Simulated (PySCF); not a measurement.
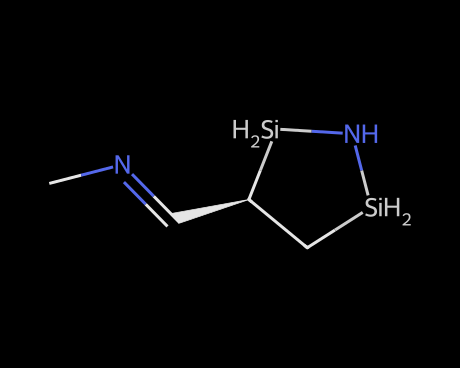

The drawing above gives the connectivity. The geometry was computed by an optimisation with PBE0-D3(BJ)/def2-SVP. No frequency run is at hand to confirm it as a minimum.

Describe the 3D structure.

It has 20 atoms: 4 carbon, 12 hydrogen, 2 nitrogen and 2 silicon (C₄H₁₂N₂Si₂). Its SMILES string is `C/N=C/[C@@H]1C[SiH2]N[SiH2]1`. Independent rings (smallest set): 1 of 5 members. Among its groups: imine, Si–H bond, Si–N bond. This geometry has C1 symmetry. Coordination: 3 C tetrahedral; 1 N bent; 1 C trigonal planar; 2 Si tetrahedral; 1 N trigonal planar.

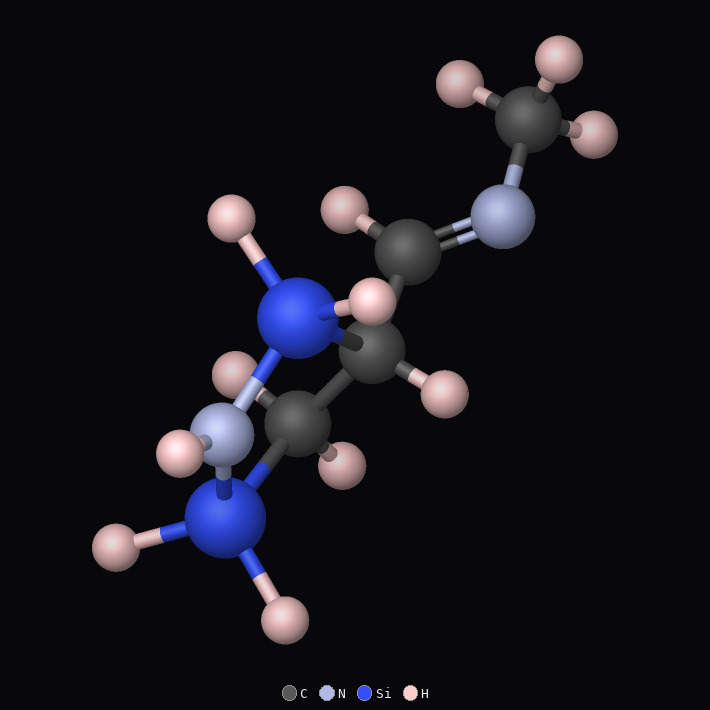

The PBE0-D3(BJ)/def2-SVP geometry optimisation behind this (20 atoms in its input) took 5 min of wall time on one thread of Arm Neoverse N1, with a peak memory of 0.86 GiB. The host was shared, so the time is rough.
